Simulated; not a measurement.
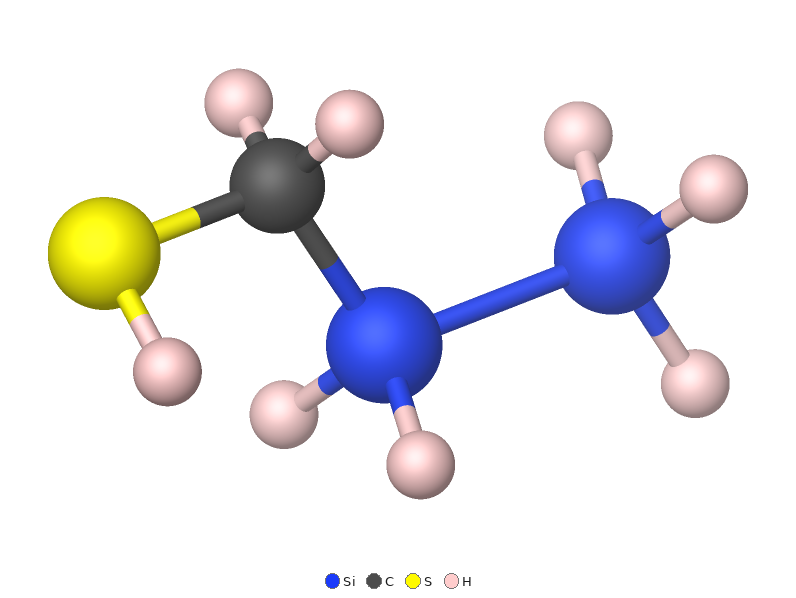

The picture shows a molecular structure as a ball-and-stick model.

The geometry was computed by an optimisation with PBE0-D4/def2-TZVP. No frequency run is at hand to confirm it as a minimum.

Give the formula.

CH8SSi2, 12 atoms: 1 carbon, 8 hydrogen, 1 sulfur and 2 silicon.

What is its SMILES?

[SiH3][SiH2]CS

Name functional groups in it.

Among them: thiol, Si–H bond.

Describe its rings.

It has no ring.

Timing: the PBE0-D4/def2-TZVP relaxation behind this (12 atoms in its input) took 14 s of wall time on 4 threads of Intel Xeon Platinum 8581C. The host was shared with other jobs. The program was a development build.
